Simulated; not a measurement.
# Work function of Au(331)

A slab of Au(331) between vacuum on both sides (PBE, 22 × 10 k-points in the plane). The curve is the electrostatic potential energy of an electron, averaged over planes parallel to the surface; zero is the Fermi level.

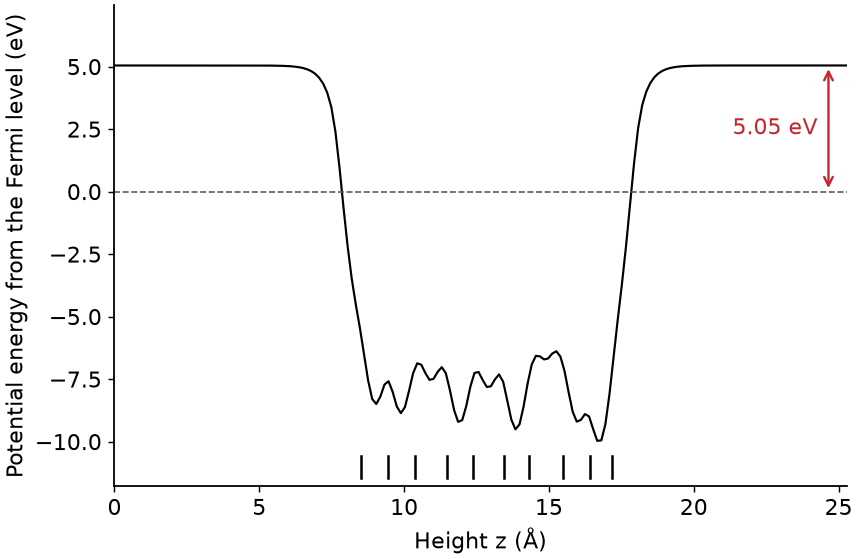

Away from the slab the potential is flat, and its height above the Fermi level is the work function: 5.05 eV on both faces. The ticks at the foot mark the ten atomic layers, 8.7 Å from the first to the last. Near the lower face the layers keep the bulk's spacing, near the upper one they are relaxed. Near the atoms the curve depends on how their cores are smoothed; only its flat parts count here.

Unless a measurement is named, the values are calculated.

The run (SCF and DOS, PBE, Au, 10 atoms, k-mesh 22×10×1, cutoff 420 eV) took 5 min on 4 threads of Arm Neoverse V1, shared host.
